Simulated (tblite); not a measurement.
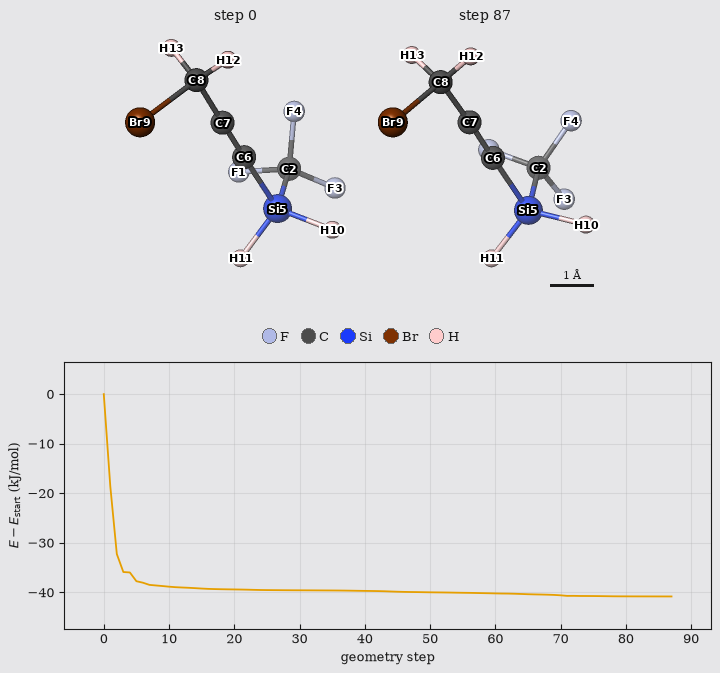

First and last geometry of a relaxation of C$_{4}$H$_{4}$BrF$_{3}$Si, with the history of the run. A ball-and-stick model, seen from a free direction.

Theory: GFN2-xTB geometry optimisation, gas phase in tblite. 

### Read the history and describe the run.

It converged. After 87 geometry steps the energy has fallen by 40.8 kJ/mol. The largest move after the best rigid fit is that of F4, 0.70 Å. Largest moves by element: F 0.70 Å, H 0.26 Å, Br 0.22 Å, C 0.14 Å, Si 0.12 Å. Among the contacts that change: C2–Si5 1.885 → 1.953 Å, C2–F4 1.394 → 1.349 Å, C7–C8 1.470 → 1.433 Å, C8–H13 1.126 → 1.090 Å. Among the angles between lasting bonds that change: H10–Si5–H11 107.2° → 116.3°, F4–C2–Si5 105.8° → 112.9°, F3–C2–F4 112.5° → 106.0°. Among other motions, groups turn about C2–Si5 by about 30°.

```tsv
step	E − E(0), kJ/mol
0	0.00
1	-18.59
2	-32.26
3	-35.88
4	-35.97
5	-37.73
6	-38.04
7	-38.47
8	-38.59
9	-38.71
10	-38.84
14	-39.13
18	-39.35
22	-39.44
26	-39.53
30	-39.57
34	-39.59
38	-39.65
42	-39.72
46	-39.89
51	-39.99
55	-40.07
59	-40.16
63	-40.27
67	-40.42
71	-40.69
75	-40.73
79	-40.79
83	-40.80
87	-40.81
```

Run time: the GFN2-xTB geometry optimisation behind this (13 atoms in its input) needed 1.1 s of wall time on one thread of Arm Neoverse N1, with a peak memory of 0.18 GiB. The host was shared with other jobs.
